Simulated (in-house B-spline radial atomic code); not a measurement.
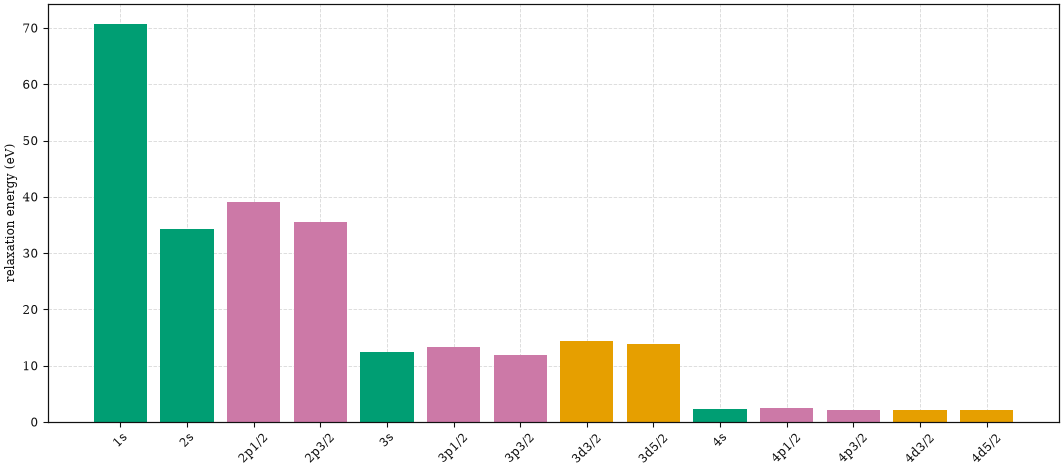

Ir²⁸⁺ (Z = 77, 49 electrons); electrons: [Kr] 4d10 4f3 (open shells shared over both j by 2j + 1). Level of theory: Dirac-Hartree-Fock, average of configuration, Fermi nucleus, basis-set limit. Computed with an in-house B-spline radial code. One electron is taken from each of the shells shown in turn, and the ion is relaxed; bars are coloured by l. The plot shows the relaxation energy, Koopmans' value −ε less the difference of self-consistent energies.

> Read the relaxation energies.

Among the shells shown the largest bar is that of 1s. 1s: −ε = 77.56 keV, relaxed 77.49 keV, relaxation 70.8 eV; 2s: −ε = 14.50 keV, relaxed 14.47 keV, relaxation 34.3 eV; 2p1/2: −ε = 13.90 keV, relaxed 13.86 keV, relaxation 39.0 eV; 2p3/2: −ε = 12.27 keV, relaxed 12.24 keV, relaxation 35.5 eV; 3s: −ε = 4190 eV, relaxed 4177 eV, relaxation 12.4 eV; 3p1/2: −ε = 3924 eV, relaxed 3910 eV, relaxation 13.3 eV; 3p3/2: −ε = 3559 eV, relaxed 3547 eV, relaxation 11.9 eV; 3d3/2: −ε = 3122 eV, relaxed 3108 eV, relaxation 14.4 eV.

Cost: 15 timed runs behind this took 0.82 to 1.1 s of wall time each (median 1.1 s), on one thread (processor not recorded).
